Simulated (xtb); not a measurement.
**Ge5H10 (SMILES [GeH2]1[GeH2][GeH2][GeH2][GeH2]1): GFN2-xTB**

Wanted: a structure relaxation of Ge5H10. 

The results are computed with xtb 6.7.1.

1 further run of the same task is left out (set aside as unsound or not needed).

## (1) The structure to begin with

Ge5H10: 15 atoms, total charge 0, spin state singlet. As SMILES, `[GeH2]1[GeH2][GeH2][GeH2][GeH2]1`. All atoms were displaced at random from a relaxed shape. The run starts from this shape.

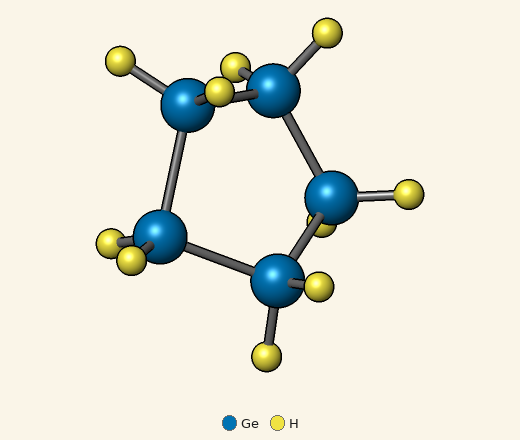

The structure, seen from a chosen angle (germanium blue, hydrogen yellow).

## (2) A structure relaxation at GFN2-xTB

The input, input.inp:

```
$chrg 0
$spin 0
$opt
   engine=rf
$end
```

The input, geom.xyz:

```xyz
15

Ge    -1.70230     0.92466     0.61187
Ge    -0.28742    -0.43775     2.00460
Ge     1.59490    -1.03144     0.66647
Ge     1.41280     0.05162    -1.50010
Ge    -1.12669     0.50554    -1.79454
H     -1.41264     2.40680     0.86175
H     -3.28415     0.63799     0.77386
H     -1.07561    -1.69682     2.41522
H      0.09474     0.37424     3.24152
H      2.93293    -0.54493     1.37193
H      1.64165    -2.55427     0.44316
H      1.99651    -0.71197    -2.72738
H      2.04533     1.41718    -1.46832
H     -1.39888     1.55219    -2.73691
H     -1.64717    -0.83165    -2.22004
```

On the command line:

```
xtb geom.xyz -o normal --gfn2 -I input.inp > xtb.out 2> xtb.err
```

Log:

```text
* xtb version 6.7.1
[...]
          :  # basis functions                  60          :
[...]
          :  # electrons                        30          :
[...]
          :  Hamiltonian                  GFN2-xTB          :
[...]
          :  net charge                          0          :
          :  unpaired electrons                  0          :
[...]
   *** convergence criteria satisfied after 14 iterations ***
[...]
   *** GEOMETRY OPTIMIZATION CONVERGED AFTER 55 ITERATIONS ***
[...]
   *** convergence criteria satisfied after 3 iterations ***
[...]
         ::                     SUMMARY                     ::
         :::::::::::::::::::::::::::::::::::::::::::::::::::::
         :: total energy             -14.755406642489 Eh    ::
         :: gradient norm              0.000406251444 Eh/a0 ::
         :: HOMO-LUMO gap              5.010150966220 eV    ::
         ::.................................................::
         :: SCC energy               -14.826704652632 Eh    ::
         :: -> isotropic ES           -0.009129050407 Eh    ::
         :: -> anisotropic ES          0.002929285468 Eh    ::
         :: -> anisotropic XC          0.004138323767 Eh    ::
         :: -> dispersion             -0.013947192316 Eh    ::
         :: repulsion energy           0.071298010143 Eh    ::
         :: add. restraining           0.000000000000 Eh    ::
         :: total charge              -0.000000000000 e     ::
         :::::::::::::::::::::::::::::::::::::::::::::::::::::
[...]
        15        2.0000           -0.3840197             -10.4497 (HOMO)
        16                         -0.1999001              -5.4396 (LUMO)
[...]
     #   Z          covCN         q      C6AA      α(0)
     1  32 Ge       3.764     0.077   170.234    23.419
     2  32 Ge       3.764     0.077   170.230    23.419
     3  32 Ge       3.764     0.077   170.229    23.419
     4  32 Ge       3.764     0.076   170.236    23.419
     5  32 Ge       3.765     0.076   170.237    23.420
     6   1 H        0.935    -0.039     3.828     3.059
     7   1 H        0.935    -0.038     3.800     3.048
     8   1 H        0.935    -0.038     3.811     3.052
     9   1 H        0.935    -0.038     3.810     3.052
    10   1 H        0.935    -0.038     3.800     3.048
    11   1 H        0.935    -0.039     3.826     3.058
    12   1 H        0.935    -0.037     3.790     3.044
    13   1 H        0.935    -0.039     3.837     3.063
    14   1 H        0.935    -0.037     3.793     3.045
[...]
     #   Z sym  total        # sym  WBO       # sym  WBO       # sym  WBO
 ---------------------------------------------------------------------------
     1  32 Ge   3.373 --     6 H    0.839     7 H    0.837     5 Ge   0.690
                             2 Ge   0.689
     2  32 Ge   3.371 --     8 H    0.839     9 H    0.838     1 Ge   0.689
                             3 Ge   0.688
     3  32 Ge   3.372 --    11 H    0.839    10 H    0.838     4 Ge   0.689
                             2 Ge   0.688
     4  32 Ge   3.374 --    13 H    0.839    12 H    0.837     5 Ge   0.690
                             3 Ge   0.689
     5  32 Ge   3.374 --    15 H    0.840    14 H    0.837     4 Ge   0.690
                             1 Ge   0.690
     6   1 H    0.996 --     1 Ge   0.839
     7   1 H    0.995 --     1 Ge   0.837
     8   1 H    0.996 --     2 Ge   0.839
[...]
molecular dipole:
                 x           y           z       tot (Debye)
 q only:        0.001      -0.001       0.002
   full:       -0.000       0.002      -0.007       0.019
molecular quadrupole (traceless):
[...]
          | TOTAL ENERGY              -14.755406642489 Eh   |
          | GRADIENT NORM               0.000406251444 Eh/α |
          | HOMO-LUMO GAP               5.010150966220 eV   |
           -------------------------------------------------
[...]
```

Standard error:

```text
normal termination of xtb
```

It also wrote xtbopt.xyz:

```text
15
 energy: -14.755406642489 gnorm: 0.000406251444 xtb: 6.7.1
Ge          -1.81846043192794        0.79598933605617        0.54618868985962
Ge          -0.29307366564948       -0.39347780643846        1.98351132880082
Ge           1.64717377883316       -0.97522346752591        0.67784057558727
Ge           1.33053568620203       -0.09632648412194       -1.54244823033816
Ge          -0.94001680609230        0.69251990681281       -1.69320564628677
H           -1.98192842694620        2.22951109799866        1.00010161592387
H           -3.22814045742460        0.25684927459496        0.63564199303021
H           -0.94180854244909       -1.61972307270781        2.58568939666019
H            0.07487607131671        0.41961652908631        3.20429727137995
H            2.92677082674410       -0.47385450571965        1.30833176887241
H            1.85607260170335       -2.47291714378989        0.65018651465770
H            1.66388545479289       -1.10632796207572       -2.61676084044910
H            2.30849330861368        1.02324657374889       -1.82156459622324
H           -1.04905526571241        2.01349783519273       -2.42005983748577
H           -1.77132413200462       -0.23199011111109       -2.55466000398858
```

Run time: 1.7 s. Hardware: 1 thread of Intel Xeon at 2.50GHz (Skylake/Cascade Lake), shared host.

Step by step:

```csv
step,energy from the first frame kept (eV)
0,0.0000
3,-0.4039
6,-0.5136
9,-0.5177
12,-0.5225
15,-0.5265
18,-0.5300
21,-0.5318
24,-0.5340
27,-0.5355
30,-0.5368
33,-0.5378
36,-0.5388
39,-0.5397
42,-0.5405
45,-0.5410
48,-0.5415
51,-0.5419
54,-0.5423
```

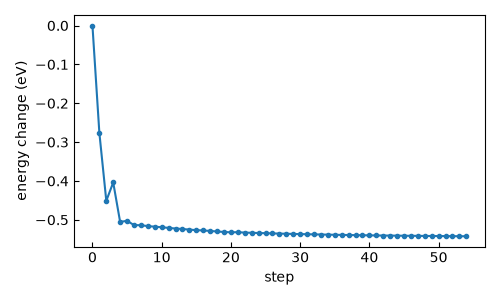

Energy along the run.

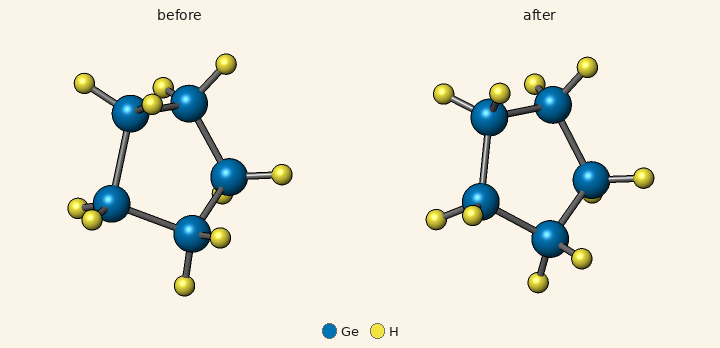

Before and after, at one scale.

After the run. Bond lengths: Ge1–Ge2 2.410 Å, Ge2–Ge3 2.410 Å, Ge3–Ge4 2.409 Å, Ge1–Ge5 2.408 Å, Ge4–Ge5 2.408 Å, Ge1–H6 1.513 Å, Ge1–H7 1.512 Å, Ge2–H8 1.512 Å, Ge2–H9 1.512 Å, Ge3–H10 1.512 Å, Ge3–H11 1.512 Å, Ge4–H12 1.512 Å, Ge4–H13 1.513 Å, Ge5–H14 1.512 Å, Ge5–H15 1.513 Å. Some angles: Ge1–Ge2–Ge3 107.8°, Ge2–Ge1–Ge5 107.6°, Ge2–Ge3–Ge4 107.8°, Ge3–Ge4–Ge5 107.5°, Ge1–Ge5–Ge4 107.4°, Ge1–Ge2–H8 111.5°, Ge1–Ge2–H9 111.7°, Ge3–Ge2–H8 111.4°, Ge3–Ge2–H9 111.8°, Ge2–Ge1–H6 110.9°.

## (3) Summary of results

Level: GFN2-xTB.

| quantity | value |
| --- | --- |
| total energy at the end | -14.75541 Eh |
| dipole moment | 0.02 D |
| HOMO energy | -10.45 eV |
| LUMO energy | -5.44 eV |
| HOMO–LUMO gap | 5.01 eV |
| dispersion energy | -36.62 kJ/mol |
| mean polarisability (D4 model) | 147.6 bohr³ |

At the final geometry: Bond lengths: Ge1–Ge2 2.410 Å, Ge2–Ge3 2.410 Å, Ge3–Ge4 2.409 Å, Ge1–Ge5 2.408 Å, Ge4–Ge5 2.408 Å, Ge1–H6 1.513 Å, Ge1–H7 1.512 Å, Ge2–H8 1.512 Å, Ge2–H9 1.512 Å, Ge3–H10 1.512 Å, Ge3–H11 1.512 Å, Ge4–H12 1.512 Å, Ge4–H13 1.513 Å, Ge5–H14 1.512 Å, Ge5–H15 1.513 Å. Some angles: Ge1–Ge2–Ge3 107.8°, Ge2–Ge1–Ge5 107.6°, Ge2–Ge3–Ge4 107.8°, Ge3–Ge4–Ge5 107.5°, Ge1–Ge5–Ge4 107.4°, Ge1–Ge2–H8 111.5°, Ge1–Ge2–H9 111.7°, Ge3–Ge2–H8 111.4°, Ge3–Ge2–H9 111.8°, Ge2–Ge1–H6 110.9°. The optimisation took 55 steps and changed the energy by -0.542 eV.
